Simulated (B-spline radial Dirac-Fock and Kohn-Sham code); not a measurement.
Neutral radon. The calculation used Dirac partial waves in the static Dirac–Fock field with Furness–McCarthy exchange, no polarisation or absorption (a B-spline radial atomic code).

Predict the main features of the following plot. Integrated elastic and transport cross sections for electrons against energy.

The elastic and first transport cross sections are 25.4 and 23.8 bohr² at 54.3 eV, 8.12 and 1.24 bohr² at 2.21 keV and 0.722 and 0.00304 bohr² at 157 keV. Their ratio rises overall from 1.1 to 240 as the scattering turns forward. The model is rough under about 200 eV.

The result:

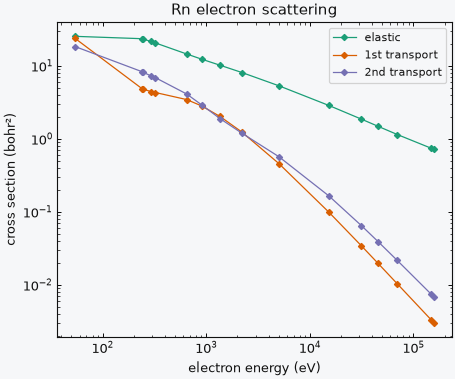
